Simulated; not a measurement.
# Gap series from Al(110) / 3.5 Å vacuum / Al(110), part 2 of 2

Aim: how fast does the conductance fall with the vacuum gap, starting from Al(110) / 3.5 Å vacuum / Al(110)?

unnamed code; plane-wave DFT, LDA, PAW files; density and current solved under bias between two reservoirs (Landauer), atoms on ideal sites.

So far, voltage drop at 0.25 V (V): step 2 (the sweep at 3.5 Å) 0.175; step 3 (another cell, gap 4.5 A, plane to plane) 0.222.

### Step 4. Gap of 5.5 Å, plane to plane

The gap changes to 5.5 Å.

The cell differs from the one that the last finished run ended in (c 64.298 → 65.298 Å).

The input, input.yaml:

```yaml
crystal:
  lattice:
    - [2.862347037, 0.0, 0.0]
    - [0.0, 4.04797, 0.0]
    - [0.0, 0.0, 65.2975525926]
  atoms:
    - { symbol: Al, position: [0.0, 0.0, 0.1072015676] }
    - { symbol: Al, position: [0.5, 0.5, 0.1291192883] }
    - { symbol: Al, position: [0.0, 0.0, 0.151037009] }
    - { symbol: Al, position: [0.5, 0.5, 0.1729547297] }
    - { symbol: Al, position: [0.0, 0.0, 0.1948724503] }
    - { symbol: Al, position: [0.5, 0.5, 0.216790171] }
    - { symbol: Al, position: [0.0, 0.0, 0.2387078917] }
    - { symbol: Al, position: [0.5, 0.5, 0.2606256124] }
    - { symbol: Al, position: [0.0, 0.0, 0.282543333] }
    - { symbol: Al, position: [0.5, 0.5, 0.3044610537] }
    - { symbol: Al, position: [0.0, 0.0, 0.3263787744] }
    - { symbol: Al, position: [0.5, 0.5, 0.3482964951] }
    - { symbol: Al, position: [0.0, 0.0, 0.3702142157] }
    - { symbol: Al, position: [0.5, 0.5, 0.3921319364] }
    - { symbol: Al, position: [0.0, 0.0, 0.4140496571] }
    - { symbol: Al, position: [0.5, 0.5, 0.4359673778] }
    - { symbol: Al, position: [0.0, 0.0, 0.4578850984] }
    - { symbol: Al, position: [0.0, 0.0, 0.5421149016] }
    - { symbol: Al, position: [0.5, 0.5, 0.5640326222] }
    - { symbol: Al, position: [0.0, 0.0, 0.5859503429] }
    - { symbol: Al, position: [0.5, 0.5, 0.6078680636] }
    - { symbol: Al, position: [0.0, 0.0, 0.6297857843] }
    - { symbol: Al, position: [0.5, 0.5, 0.6517035049] }
    - { symbol: Al, position: [0.0, 0.0, 0.6736212256] }
    - { symbol: Al, position: [0.5, 0.5, 0.6955389463] }
    - { symbol: Al, position: [0.0, 0.0, 0.717456667] }
    - { symbol: Al, position: [0.5, 0.5, 0.7393743876] }
    - { symbol: Al, position: [0.0, 0.0, 0.7612921083] }
    - { symbol: Al, position: [0.5, 0.5, 0.783209829] }
    - { symbol: Al, position: [0.0, 0.0, 0.8051275497] }
    - { symbol: Al, position: [0.5, 0.5, 0.8270452703] }
    - { symbol: Al, position: [0.0, 0.0, 0.848962991] }
    - { symbol: Al, position: [0.5, 0.5, 0.8708807117] }
    - { symbol: Al, position: [0.0, 0.0, 0.8927984324] }
kpoints:
  mp_grid: { grid: [7, 5, 1] }
hamiltonian:
  xc: lda
scf:
  occupations: { method: fermi_dirac, width: 0.1 }
  max_iter: 80
output:
  current_voltage:
    leads: [[7, 9], [24, 26]]
    bias: [0.25, 0.5, 1.0]
    kmesh: [14, 10]
    de: 0.036
    electrode_ends: [16, 17]
  write_potential: true
  write_density: true
  volumetric_format: npy
```

Command:

```sh
$ dft run input.yaml --threads 8 --pin off --max-ram 14336MiB --backend cpu --events-out ev --progress --plain --runs-dir out
```

Numbers of over 12 decimals in the logs are rounded to 6 here.

The program printed:

```text
[...]
Crystal: 34 atoms, lattice volume = 756.583 Å³
Basis set: ecut = 420 eV, 14823 PW (Γ)
Bands: 85, of which v1, the nominal top of the filled ones, is band 51 counted from 1 (50 counted from 0)
Symmetry: 8 space group operations
[...]
k-points: 12 of 35
[...]
k-point 2: bands = [... 47 lower, 4.0920, 4.3943, 4.4385, 5.2247, 5.3090, 5.5832, 5.6491, 6.3950, ... 30 higher]
  k-point 11: bands = [... 47 lower, 2.8205, 2.9881, 2.9883, 3.3314, 3.3363, 3.3645, 3.3666, 3.4037, ... 30 higher]
--- Current–voltage curve ---
[...]
electrodes : end at 29.90 and 35.40 Å
  density    : 149 bands, filled at a thermal energy of 1.000e-1 eV; current at 300 K
[...]
At 0 V the conductance is 5.3711e-6 S, 4.6356e13 S/m².
[key lines of the parts left out:]
SCF converged after 6 iterations
Free energy (F): -17434.635293 eV
Fermi energy:    4.698859 eV
```

Wall time 7.1 min (8 threads of Arm Neoverse V1, shared host); peak memory 5.6 GiB; 47 min of CPU time.

This step gave:

```yaml
free_energy: -17434.6353 eV
energy_at_zero_smearing: -17434.4171 eV
fermi_energy: 4.699 eV
conductance_at_0_v: 4.64e13 S/m²
conductance_at_0_v_per_cell: 0.06932 G₀
current_at_0p25_v: 9.91e-7 A
voltage_drop_at_0p25_v: 0.2438 V
current_at_0p5_v: 1.70e-6 A
voltage_drop_at_0p5_v: 0.4902 V
current_at_1_v: 3.35e-6 A
voltage_drop_at_1_v: 0.9827 V
i_v_at_the_lowest_positive_bias_per_cell: 0.05115 G₀
```

Cell area 11.587 Å². Current through one cell, I against bias:

```tsv
bias (V)	current through one cell, I (μA)
0.000	0
0.250	0.991
0.500	1.70
1.000	3.35
```

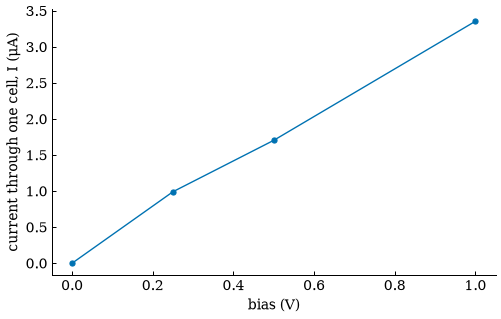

Current through one cell, I against bias.

I/V at 0.25 V is 0.05115 G0 per cell, against 0.2520 at 4.5 Å. The conductance at 0 V is 1.4 times that: the 0 V transmission averaged over ±0.125 eV is 0.062; the step from there to 0.051 is the change of the transmission under bias.

### Step 5. Gap of 6.5 Å, plane to plane

The electrodes are moved to 6.5 Å; the physical settings stay.

The cell differs from the one that the last finished run ended in (c 65.298 → 66.298 Å).

The input, input.yaml:

```yaml
crystal:
  lattice:
    - [2.862347037, 0.0, 0.0]
    - [0.0, 4.04797, 0.0]
    - [0.0, 0.0, 66.2975525926]
  atoms:
    - { symbol: Al, position: [0.0, 0.0, 0.1055845914] }
    - { symbol: Al, position: [0.5, 0.5, 0.1271717158] }
    - { symbol: Al, position: [0.0, 0.0, 0.1487588403] }
    - { symbol: Al, position: [0.5, 0.5, 0.1703459647] }
    - { symbol: Al, position: [0.0, 0.0, 0.1919330892] }
    - { symbol: Al, position: [0.5, 0.5, 0.2135202136] }
    - { symbol: Al, position: [0.0, 0.0, 0.2351073381] }
    - { symbol: Al, position: [0.5, 0.5, 0.2566944625] }
    - { symbol: Al, position: [0.0, 0.0, 0.278281587] }
    - { symbol: Al, position: [0.5, 0.5, 0.2998687114] }
    - { symbol: Al, position: [0.0, 0.0, 0.3214558359] }
    - { symbol: Al, position: [0.5, 0.5, 0.3430429603] }
    - { symbol: Al, position: [0.0, 0.0, 0.3646300848] }
    - { symbol: Al, position: [0.5, 0.5, 0.3862172092] }
    - { symbol: Al, position: [0.0, 0.0, 0.4078043337] }
    - { symbol: Al, position: [0.5, 0.5, 0.4293914581] }
    - { symbol: Al, position: [0.0, 0.0, 0.4509785826] }
    - { symbol: Al, position: [0.0, 0.0, 0.5490214174] }
    - { symbol: Al, position: [0.5, 0.5, 0.5706085419] }
    - { symbol: Al, position: [0.0, 0.0, 0.5921956663] }
    - { symbol: Al, position: [0.5, 0.5, 0.6137827908] }
    - { symbol: Al, position: [0.0, 0.0, 0.6353699152] }
    - { symbol: Al, position: [0.5, 0.5, 0.6569570397] }
    - { symbol: Al, position: [0.0, 0.0, 0.6785441641] }
    - { symbol: Al, position: [0.5, 0.5, 0.7001312886] }
    - { symbol: Al, position: [0.0, 0.0, 0.721718413] }
    - { symbol: Al, position: [0.5, 0.5, 0.7433055375] }
    - { symbol: Al, position: [0.0, 0.0, 0.7648926619] }
    - { symbol: Al, position: [0.5, 0.5, 0.7864797864] }
    - { symbol: Al, position: [0.0, 0.0, 0.8080669108] }
    - { symbol: Al, position: [0.5, 0.5, 0.8296540353] }
    - { symbol: Al, position: [0.0, 0.0, 0.8512411597] }
    - { symbol: Al, position: [0.5, 0.5, 0.8728282842] }
    - { symbol: Al, position: [0.0, 0.0, 0.8944154086] }
kpoints:
  mp_grid: { grid: [7, 5, 1] }
hamiltonian:
  xc: lda
scf:
  occupations: { method: fermi_dirac, width: 0.1 }
  max_iter: 80
output:
  current_voltage:
    leads: [[7, 9], [24, 26]]
    bias: [0.25, 0.5, 1.0]
    kmesh: [14, 10]
    de: 0.036
    electrode_ends: [16, 17]
  write_potential: true
  write_density: true
  volumetric_format: npy
```

The program printed:

```text
[...]
Crystal: 34 atoms, lattice volume = 768.170 Å³
Basis set: ecut = 420 eV, 15069 PW (Γ)
Bands: 85, of which v1, the nominal top of the filled ones, is band 51 counted from 1 (50 counted from 0)
Symmetry: 8 space group operations
[...]
k-points: 12 of 35
[...]
k-point 2: bands = [... 47 lower, 3.9461, 4.2777, 4.2915, 5.1202, 5.1534, 5.4725, 5.4959, 6.3022, ... 30 higher]
  k-point 11: bands = [... 47 lower, 2.6886, 2.8568, 2.8568, 3.2016, 3.2027, 3.2338, 3.2342, 3.2730, ... 30 higher]
--- Current–voltage curve ---
[...]
electrodes : end at 29.90 and 36.40 Å
  density    : 153 bands, filled at a thermal energy of 1.000e-1 eV; current at 300 K
[...]
At 0 V the conductance is 1.2406e-6 S, 1.0707e13 S/m².
[key lines of the parts left out:]
SCF converged after 6 iterations
Free energy (F): -17434.614221 eV
Fermi energy:    4.567773 eV
```

The job ended after 7.5 min (8 threads; peak memory 5.8 GiB; 49 min of CPU time).

This step gave:

```
free energy                               : -17434.6142 eV
energy at zero smearing                   : -17434.3962 eV
Fermi energy                              : 4.568 eV
conductance at 0 V                        : 1.07e13 S/m²
conductance at 0 V per cell               : 0.01601 G₀
current at 0.25 V                         : 1.52e-7 A
voltage drop at 0.25 V                    : 0.2481 V
current at 0.5 V                          : 2.66e-7 A
voltage drop at 0.5 V                     : 0.4966 V
current at 1 V                            : 5.61e-7 A
voltage drop at 1 V                       : 0.9939 V
I/V at the lowest positive bias, per cell : 0.007835 G₀
```

Cell area 11.587 Å². Table of current through one cell, I by bias:

```tsv
bias (V)	current through one cell, I (μA)
0.000	0
0.250	0.152
0.500	0.266
1.000	0.561
```

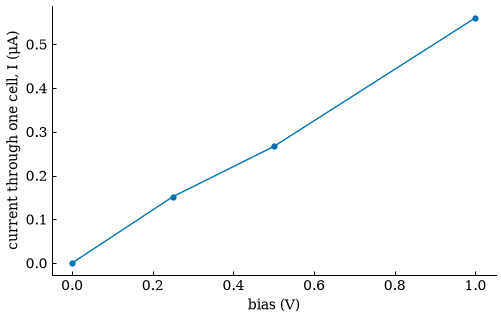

Current through one cell, I against bias.

I/V at 0.25 V is 0.007835 G0 per cell, against 0.05115 at 5.5 Å. The conductance at 0 V is 2.0 times that: the 0 V transmission averaged over ±0.125 eV is 0.012; the step from there to 0.0078 is the change of the transmission under bias.

By hand for the two widest gaps: β = ln(0.0511/0.00783) / (6.5 − 5.5) Å = 1.88 Å⁻¹, and ħ²β²/8m = 0.9525 eV Å² × β² = 3.35 eV.

### Step 6. All levels side by side

Times are for 8 threads of Arm Neoverse V1, shared host. Results by setting:

```tsv
no.	gap (A, plane to plane)	I/V at the lowest positive bias, per cell (G₀)	current at 0.25 V (A)	current at 0.5 V (A)	time	memory (GiB)
1	3.5	0.7139	1.38e-5	2.61e-5	6.9 min	5.7
2	4.5	0.2520	4.88e-6	8.62e-6	6.9 min	5.6
3	5.5	0.05115	9.91e-7	1.70e-6	7.1 min	5.6
4	6.5	0.007835	1.52e-7	2.66e-7	7.5 min	5.8
```

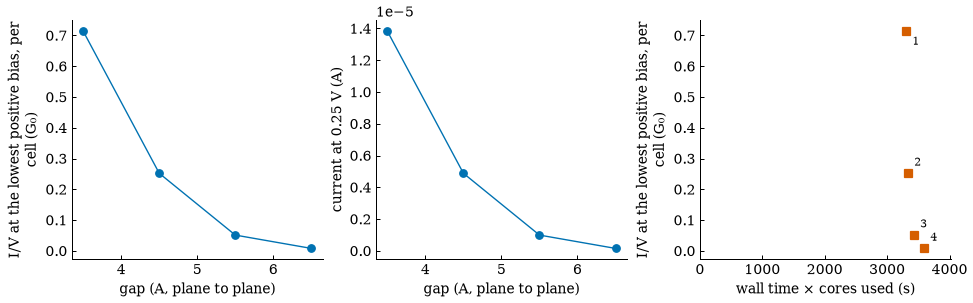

The series as plots; the last panel sets the first result against cost, with the runs numbered as in the table.

The runs together. Transmission per spin at 0 V, zone mean against energy, zero at the Fermi level:

```tsv
energy (eV)	3.5	4.5	5.5	6.5
-0.288	0.707	0.202	0.0359	0.00500
-0.252	0.691	0.224	0.0377	0.00527
-0.216	0.698	0.231	0.0394	0.00556
-0.180	0.712	0.241	0.0455	0.00623
-0.144	0.701	0.254	0.0648	0.00942
-0.108	0.707	0.268	0.0521	0.00698
-0.072	0.727	0.287	0.0717	0.00909
-0.036	0.757	0.287	0.0660	0.0322
0.000	0.770	0.299	0.0763	0.0108
0.036	0.744	0.319	0.0529	0.00779
0.072	0.798	0.297	0.0561	0.00844
0.108	0.827	0.310	0.0568	0.00884
0.144	0.830	0.289	0.0651	0.0101
0.180	0.823	0.272	0.0829	0.0134
0.216	0.806	0.287	0.0869	0.0173
0.252	0.780	0.283	0.0786	0.0114
0.288	0.774	0.297	0.0577	0.00893
```

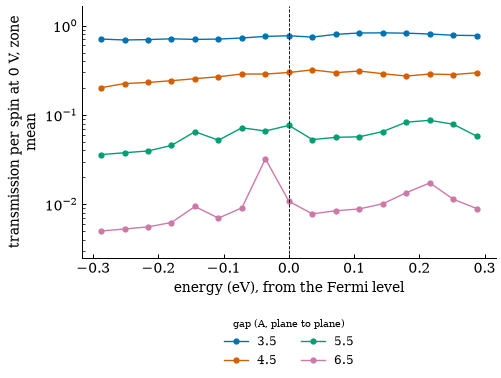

Transmission per spin at 0 V, zone mean against energy.

### Step 7. Summary of results

| Quantity | Value |
| --- | --- |
| I/V at 0.25 V, gap 3.5 Å | 0.7139 G0 per cell |
| I/V at 0.25 V, gap 4.5 Å | 0.2520 G0 per cell |
| I/V at 0.25 V, gap 5.5 Å | 0.05115 G0 per cell |
| I/V at 0.25 V, gap 6.5 Å | 0.007835 G0 per cell |
| decay constant β over all gaps | 1.51 Å⁻¹ |
| decay constant β between the two widest gaps | 1.88 Å⁻¹ |
| apparent barrier ħ²β²/8m from the widest gaps | 3.35 eV |

**Reading.** Between the two widest gaps the current (at 0.25 V) falls by a factor of 6.5 per ångström (β = 1.9 Å⁻¹), an apparent barrier of 3.4 eV. The gaps are counted from plane to plane of nuclei. Over all gaps β is 1.5 Å⁻¹, lower, since the current saturates towards contact (0.71 G0 per cell at 3.5 Å). An apparent barrier under the work function is expected while the two surface potentials overlap. The conductance at 0 V is 1.4 times I/V at 5.5 Å and 2.0 times I/V at 6.5 Å. At 6.5 Å the 0 V transmission averaged over ±0.125 eV is 0.012; the step from there to 0.0078 is the change of the transmission under bias. The decay is taken from the current. At 1 V the share of the bias that falls between the cuts in the two leads rises from 75 % at 3.5 Å to 99.4 % at 6.5 Å. On every other k-point the current at 6.5 Å differs by up to 16 % (at 0.25 V), so the mesh isn't converged.

[Logs are printed without paths, hosts, clocks, repeated set-up lines and the standing remarks that a program may print on its own settings, such as how far it seeks lower states.]

[Hosts, paths, dates, database ids (printed as entryN), source tags and the programs' standing remarks are cut or masked in the printed files.]
